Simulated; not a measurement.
```xyz
8

W     0.0000    0.0000   -0.6440
H     0.0000    0.0000    2.3930
H     1.4749    0.0000    0.1873
H     0.0000    1.4749    0.1873
H    -1.4749    0.0000    0.1873
H     0.0000   -1.4749    0.1873
H     0.0000    0.0000   -2.3753
F     0.0000    0.0000    3.3170
```

Core potentials replace the inner electrons of W.

All numbers below come from UKS B3LYP-D4/def2-SVP.

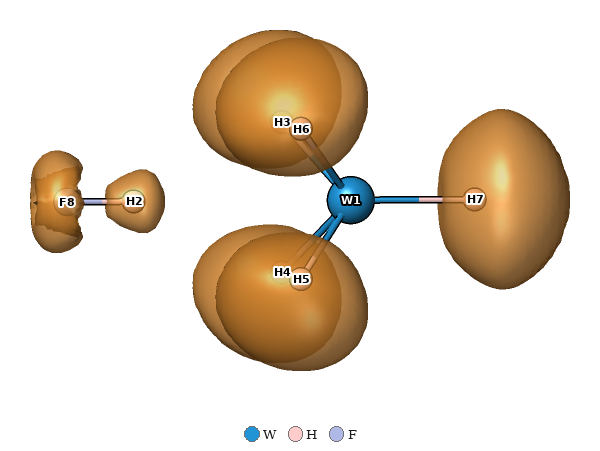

H5W···HF (doublet). Isosurface of the electron localisation function at 0.85 (orange), seen at a tilt. Core shells and regions of very low density are left out.

> Describe the localisation domains.

The surface consists of six regions around hydrogen nuclei and one region wrapped around F (its valence shell).

Values along some short contacts:
W1···H2 (3.04 Å): the ELF dips to about 0 between them. F–H (0.92 Å): the ELF climbs to about 1 towards the hydrogen, as it does in any bond to H; a covalent bond by its length.

The B3LYP-D4/def2-SVP relaxation behind this (8 atoms in its input) took 15 s of wall time on 2 threads of Arm Neoverse V1, with a peak memory of 0.19 GiB. The host was shared, so the time is rough. The program was a development build.
